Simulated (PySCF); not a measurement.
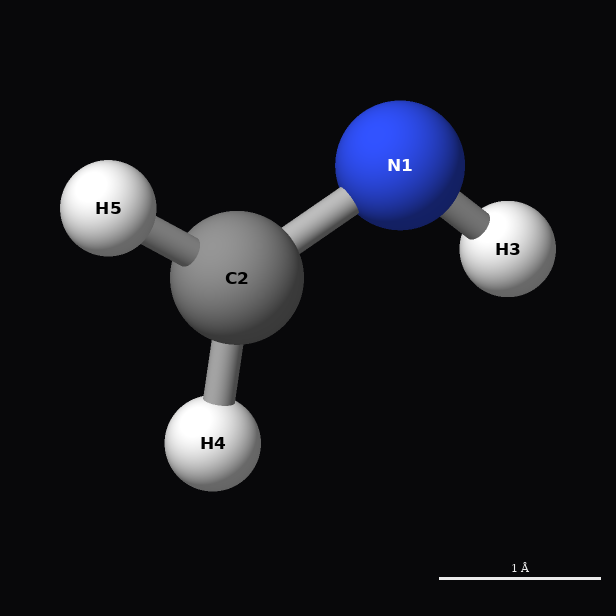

Atoms carry their numbers in the input. Computed geometry: PBE0-D4/def2-TZVP optimisation. No frequency run is at hand to confirm it as a minimum.

Estimate the angles C2–N1–H3, N1–C2–H4, N1–C2–H5, H4–C2–H5.

| angle | degrees |
| --- | --- |
| C2–N1–H3 | 111.0 |
| N1–C2–H4 | 124.9 |
| N1–C2–H5 | 118.8 |
| H4–C2–H5 | 116.2 |

Time and hardware: the PBE0-D4/def2-TZVP relaxation behind this (5 atoms in its input) needed 7.8 s of wall time on 4 threads of Arm Neoverse V2. The host was shared with other jobs, which can slow a run.
